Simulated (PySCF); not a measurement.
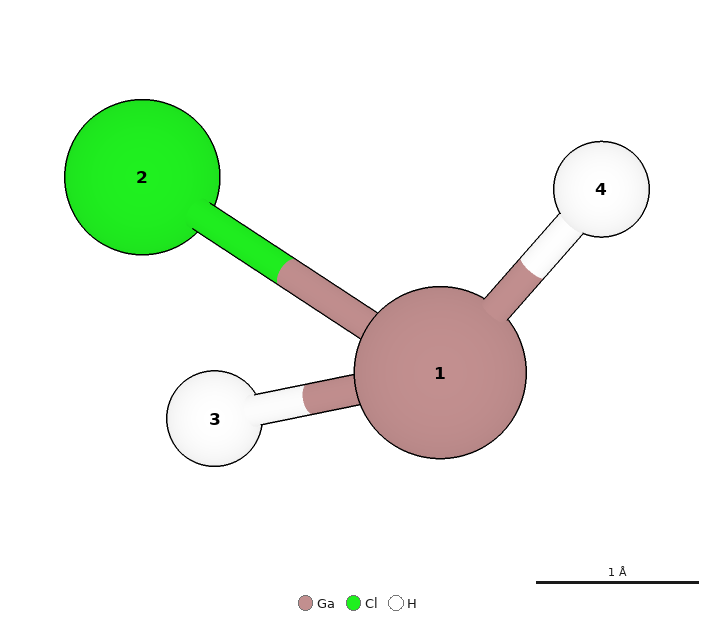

The view is orthographic, and the bar gives the scale. The computed structure is the end point of a PBE0-D4/def2-TZVP saddle-point search.

Give an XYZ file in the frame of the picture: x to the right, y up, z towards the viewer, origin at the mean of the atomic positions.

```xyz
4
ClGaH2
Ga   0.56  -0.52   0.44
Cl  -1.28   0.70  -0.93
H   -0.84  -0.80  -0.43
H    1.56   0.62   0.93
```

Timing: the calculation behind this (4 atoms in its input) took 13 s of wall time on 4 threads of Arm Neoverse V1. The host was shared with other jobs, which can slow a run.
